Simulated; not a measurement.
LuBPd3

```
CELL_PARAMETERS angstrom
4.22746 0.00000 0.00000
0.00000 4.22746 0.00000
0.00000 0.00000 4.22746
ATOMIC_POSITIONS crystal
Lu 0.00000 0.00000 0.00000
Pd 0.00000 0.50000 0.50000
Pd 0.50000 0.00000 0.50000
Pd 0.50000 0.50000 0.00000
B 0.50000 0.50000 0.50000
```

Space group Pm-3m; a generated structure, not necessarily the stable one.

The calculation used an electronic-structure code, DFT PBEsol, scalar-relativistic, plane waves, PAW.

In a PAW calculation such maps are meaningful between the atoms, not at the nuclei.

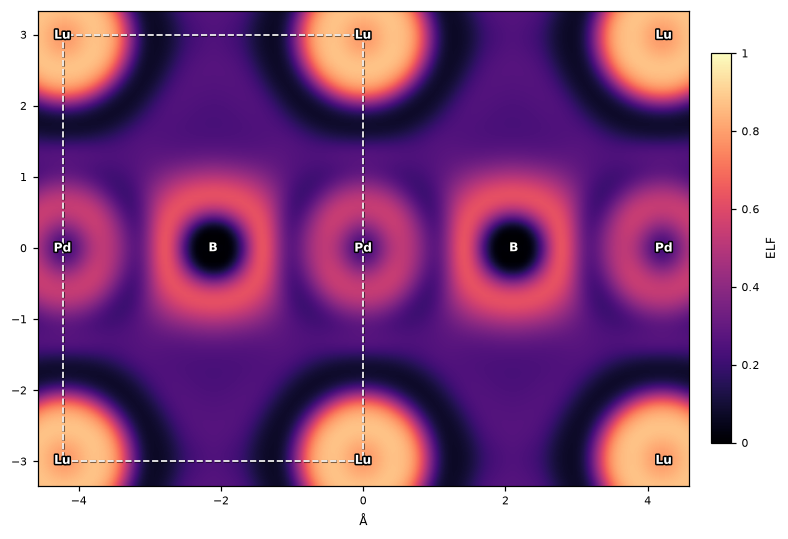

Figure 1. Electron localisation function on the (101) plane of the conventional cell.

Question: Interpret the plot.

Answer: Atoms in the plane: Lu, Pd and B. B–Pd (2.11 Å): the ELF peaks at about 0.65 in the valence shell of B, 0.7 Å from its nucleus, and is about 0.30 at the midpoint. Lu–Pd (2.99 Å): the ELF is about 0.20 at the midpoint: no shared electron pair shows on this line. The features right at Lu and Pd lie inside the PAW spheres, where the map follows smoothed inner orbitals and isn't to be read closely.

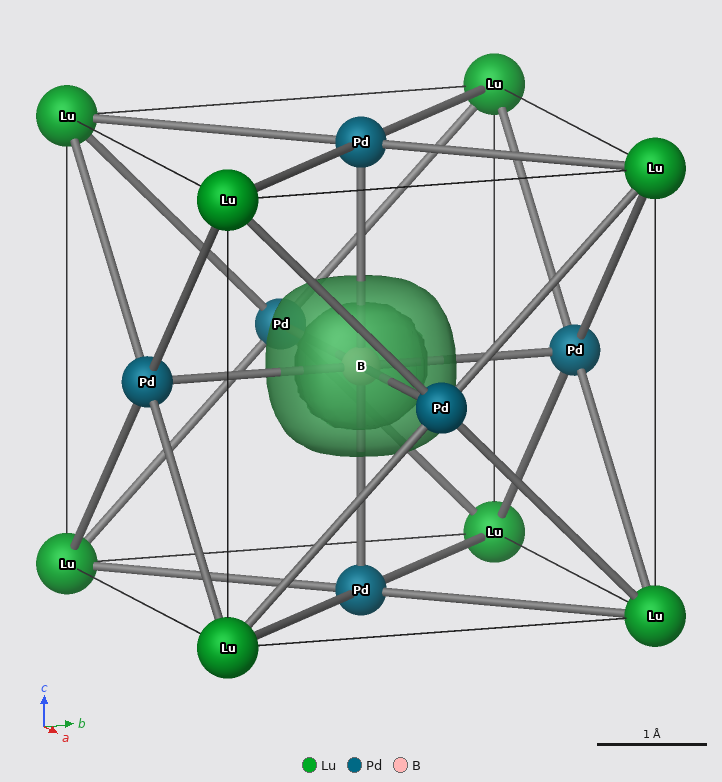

Figure 2. Isosurface of the ELF at 0.55 (green), seen slightly off an axis. Core shells and regions of very low density are left out. Sticks mark near contacts.

Question: Describe the localisation domains.

Answer: The ELF exceeds this value in one region wrapped around B (its valence shell), counted in one cell of 5 atoms. Regions shared between cells count once.

Question: Does the calculation give a band gap?

Answer: It is metallic or semimetallic at this level of theory: no gap opens.

The PBEsol cell relaxation behind this (5 atoms in its input) took 4.7 s of wall time on 8 threads of Arm Neoverse V1, with a peak memory of 0.57 GiB. Launch command: `dft run input.yaml --threads 8 --pin off --max-ram 14336MiB --backend cpu --events-out ev --progress --plain --runs-dir out`. The host was shared with other jobs. The program was a development build.
